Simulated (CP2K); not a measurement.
# UPBE/DZVP-MOLOPT-SR-GTH (core potential) run of C2H3F2 (SMILES [CH2]C(F)F)

Aim: the energy change on altering one bond length of C2H3F2 at UPBE/DZVP-MOLOPT-SR-GTH (core potential), from 2 runs. 

Program for the calculation: CP2K 2026.2.

1 further run of the same task is left out (set aside as unsound or not needed).

### Step 1. The molecule

C2H3F2 has 7 atoms, charge 0, and is taken as a doublet. SMILES: `[CH2]C(F)F`. The shape is that of a PBE0-D4/def2-TZVP optimisation. This is one conformer, not always the lowest.

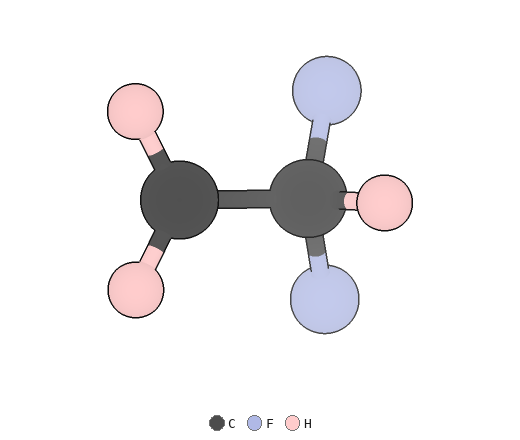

Viewed from a chosen angle; carbon dark grey, fluorine light blue, hydrogen pink.

### Step 2. A single-point energy at UPBE/DZVP-MOLOPT-SR-GTH (core potential)

The input, molecule.xyz:

```xyz
7

C     -0.468000     0.743100    -0.025100
C      0.348800    -0.483100    -0.009500
F      0.499900    -0.944400     1.262800
F     -0.245800    -1.466400    -0.738900
H     -1.057400     0.978000    -0.899700
H     -0.376000     1.451700     0.785400
H      1.359700    -0.346900    -0.420900
```

The input, qs.inp:

```
&FORCE_EVAL
    METHOD QS
    &DFT
        BASIS_SET_FILE_NAME BASIS_MOLOPT
        POTENTIAL_FILE_NAME GTH_POTENTIALS
        MULTIPLICITY 2
        UKS T
        &QS
            METHOD GPW
            EPS_DEFAULT 1.0E-10
        &END QS
        &MGRID
            CUTOFF 400
            REL_CUTOFF 50
            NGRIDS 4
        &END MGRID
        &POISSON
            PERIODIC NONE
            POISSON_SOLVER MULTIPOLE
        &END POISSON
        &SCF
            SCF_GUESS ATOMIC
            EPS_SCF 1.0E-05
            MAX_SCF 40
            &OT
                MINIMIZER DIIS
                PRECONDITIONER FULL_ALL
            &END OT
            &OUTER_SCF
                EPS_SCF 1.0E-05
                MAX_SCF 2
            &END OUTER_SCF
        &END SCF
        &XC
            &XC_FUNCTIONAL PBE
            &END XC_FUNCTIONAL
        &END XC
        &PRINT
            &MOMENTS
                PERIODIC F
                REFERENCE COM
                MAX_MOMENT 1
            &END MOMENTS
            &MO_CUBES
                NLUMO 2
                NHOMO -1
                WRITE_CUBE F
            &END MO_CUBES
            &HIRSHFELD OFF
            &END HIRSHFELD
        &END PRINT
    &END DFT
    &SUBSYS
        &CELL
            ABC 9.4 9.9 9.2
            PERIODIC NONE
        &END CELL
        &TOPOLOGY
            COORD_FILE_NAME molecule.xyz
            COORD_FILE_FORMAT XYZ
            &CENTER_COORDINATES
            &END CENTER_COORDINATES
        &END TOPOLOGY
        &KIND C
            BASIS_SET DZVP-MOLOPT-SR-GTH-q4
            POTENTIAL GTH-PBE-q4
        &END KIND
        &KIND F
            BASIS_SET DZVP-MOLOPT-SR-GTH-q7
            POTENTIAL GTH-PBE-q7
        &END KIND
        &KIND H
            BASIS_SET DZVP-MOLOPT-SR-GTH-q1
            POTENTIAL GTH-PBE-q1
        &END KIND
    &END SUBSYS
&END FORCE_EVAL

&GLOBAL
    PROJECT_NAME qs
    RUN_TYPE ENERGY
    PRINT_LEVEL MEDIUM
&END GLOBAL
```

Run with:

```bash
$ OMP_NUM_THREADS=1 cp2k.psmp -i qs.inp > qs.out 2>&1
```

The program printed, cut to the lines that bear on the results:

```text
CP2K| version string:                                       CP2K version 2026.2
[...]
 GLOBAL| Method name                                                        CP2K
[...]
 GLOBAL| Run type                                                         ENERGY
[...]
 DFT| Spin unrestricted (spin-polarized) Kohn-Sham calculation               UKS
 DFT| Multiplicity                                                             2
[...]
 DFT| Charge                                                                   0
[...]
 FUNCTIONAL| PBE:
 QS| Method:                                                                 GPW
[...]
 QS| Density cutoff [a.u.]:                                                200.0
[...]
 QS| Relative density cutoff [a.u.]:                                        25.0
[...]
                             - Atoms:                                          7
[...]
                             - Spherical basis functions:                     67
[...]
 Number of electrons:                                                         13
[...]
     1 OT DIIS     0.15E+00    2.6     0.08270795       -59.4077601184 -5.94E+01
[...]
    20 OT DIIS     0.15E+00    2.8     0.00000877       -61.5827844543 -6.11E-08
  *** SCF run converged in    20 steps ***
[...]
  Overlap energy of the core charge distribution:               0.00000108500770
  Self energy of the core charge distribution:               -159.52630317486427
  Core Hamiltonian energy:                                     46.16655635352799
  Hartree energy:                                              65.66162474746210
  Exchange-correlation energy:                                -13.88466346543110
  Total energy:                                               -61.58278445429759
[...]
                     Mulliken Population Analysis
 #  Atom  Element  Kind  Atomic population (alpha,beta) Net charge  Spin moment
       1     C        1         2.517054     1.542505    -0.059559     0.974549
       2     C        1         1.928051     1.938761     0.133188    -0.010710
       3     F        2         3.583562     3.571674    -0.155236     0.011888
       4     F        2         3.582713     3.572542    -0.155256     0.010171
       5     H        3         0.459948     0.470722     0.069330    -0.010774
       6     H        3         0.459931     0.470760     0.069309    -0.010829
       7     H        3         0.468741     0.433036     0.098224     0.035705
 # Total charge and spin       13.000000    12.000000    -0.000000     1.000000
[...]
  Dipole moment [Debye]
    X=  0.3255760E+00 Y=  0.1962536E+01 Z= -0.6360733E+00  Total=      2.0885731
[...]
 HOMO - LUMO gap [eV] :    4.759283
 ENERGY| Total FORCE_EVAL ( QS ) energy [hartree]            -61.582784454297588
[...]
```

Wall time 61 s (1 thread of Intel Xeon at 2.70GHz, shared host); peak memory 0.96 GiB.

### Step 3. The distorted shape at the same level

The input, calc.inp:

```
&GLOBAL
   PROJECT_NAME calc
   RUN_TYPE ENERGY
   PRINT_LEVEL MEDIUM
&END

&FORCE_EVAL
   METHOD Quickstep
   &DFT
      BASIS_SET_FILE_NAME BASIS_MOLOPT
      POTENTIAL_FILE_NAME GTH_POTENTIALS
      MULTIPLICITY 2
      UKS T
      ! Quickstep
      &QS
         METHOD GPW
         EPS_DEFAULT 1.0E-10
      &END
      &MGRID
         CUTOFF 400
         REL_CUTOFF 50
         NGRIDS 4
      &END
      &POISSON
         PERIODIC NONE
         POISSON_SOLVER MULTIPOLE
      &END
      ! self-consistent field
      &SCF
         SCF_GUESS ATOMIC
         EPS_SCF 1.0E-05
         MAX_SCF 40
         &OT
            MINIMIZER DIIS
            PRECONDITIONER FULL_ALL
         &END
         &OUTER_SCF
            EPS_SCF 1.0E-05
            MAX_SCF 2
         &END
      &END
      &XC
         &XC_FUNCTIONAL PBE
         &END
      &END
      ! extra output
      &PRINT
         &MOMENTS
            PERIODIC F
            REFERENCE COM
            MAX_MOMENT 1
         &END
         &MO_CUBES
            NLUMO 2
            NHOMO -1
            WRITE_CUBE F
         &END
         &HIRSHFELD OFF
         &END
      &END
   &END
   ! structure
   &SUBSYS
      &CELL
         ABC 9.4 10.4 9.4
         PERIODIC NONE
      &END
      &COORD
         C      4.080850     6.196285     4.595308
         C      4.897650     4.970085     4.610908
         F      5.048750     4.508785     5.883208
         F      4.005738     3.495115     3.516792
         H      3.491450     6.431185     3.720708
         H      4.172850     6.904885     5.405808
         H      5.908550     5.106285     4.199508
      &END
      &KIND C
         BASIS_SET DZVP-MOLOPT-SR-GTH-q4
         POTENTIAL GTH-PBE-q4
      &END
      &KIND F
         BASIS_SET DZVP-MOLOPT-SR-GTH-q7
         POTENTIAL GTH-PBE-q7
      &END
      &KIND H
         BASIS_SET DZVP-MOLOPT-SR-GTH-q1
         POTENTIAL GTH-PBE-q1
      &END
   &END
&END
```

Run with:

```bash
$ OMP_NUM_THREADS=1 cp2k.psmp calc.inp > calc.out
```

The program printed, cut to the lines that bear on the results:

```text
CP2K| version string:                                       CP2K version 2026.2
[...]
 GLOBAL| Method name                                                        CP2K
[...]
 GLOBAL| Run type                                                         ENERGY
[...]
 DFT| Spin unrestricted (spin-polarized) Kohn-Sham calculation               UKS
 DFT| Multiplicity                                                             2
[...]
 DFT| Charge                                                                   0
[...]
 FUNCTIONAL| PBE:
 QS| Method:                                                                 GPW
[...]
 QS| Density cutoff [a.u.]:                                                200.0
[...]
 QS| Relative density cutoff [a.u.]:                                        25.0
[...]
                             - Atoms:                                          7
[...]
                             - Spherical basis functions:                     67
[...]
 Number of electrons:                                                         13
[...]
     1 OT DIIS     0.15E+00    2.5     0.09301764       -59.7600329027 -5.98E+01
[...]
    38 OT DIIS     0.15E+00    3.0     0.00000693       -61.5085424723 -8.52E-08
  *** SCF run converged in    38 steps ***
[...]
  Overlap energy of the core charge distribution:               0.00000108347316
  Self energy of the core charge distribution:               -159.52630317486427
  Core Hamiltonian energy:                                     45.51489126283455
  Hartree energy:                                              66.19367707951525
  Exchange-correlation energy:                                -13.69080872328609
  Total energy:                                               -61.50854247232738
[...]
  Dipole moment [Debye]
    X=  0.1244289E+01 Y=  0.4344451E+01 Z=  0.1114289E+01  Total=      4.6544766
[...]
 HOMO - LUMO gap [eV] :    2.193195
 ENERGY| Total FORCE_EVAL ( QS ) energy [hartree]            -61.508542472327385
[...]
```

It took 2 min on 1 thread of Intel Xeon at 2.70GHz, shared host; peak memory 1 GiB.

### Step 4. Outcome

At UPBE/DZVP-MOLOPT-SR-GTH (core potential):

| quantity | value |
| --- | --- |
| first shape: total energy | -61.58278 Eh |
| first shape: dipole moment | 2.09 D |
| first shape: HOMO energy (highest over α and β) | -5.94 eV |
| first shape: LUMO energy (lowest over α and β) | -3.24 eV |
| first shape: ⟨S²⟩ | 0.754 |
| distorted shape: total energy | -61.50854 Eh |
| distorted shape: dipole moment | 4.65 D |
| distorted shape: HOMO energy (highest over α and β) | -6.87 eV |
| distorted shape: LUMO energy (lowest over α and β) | -4.85 eV |
| distorted shape: ⟨S²⟩ | 0.762 |
| energy change with the C2–F4 bond stretched from 1.361 to 2.042 Å | 2.020 eV |

In words: With the C2–F4 bond stretched from 1.361 to 2.042 Å the energy rises by 2.02 eV (47 kcal/mol). The first shape isn't relaxed at this level, so the change isn't measured from a minimum.
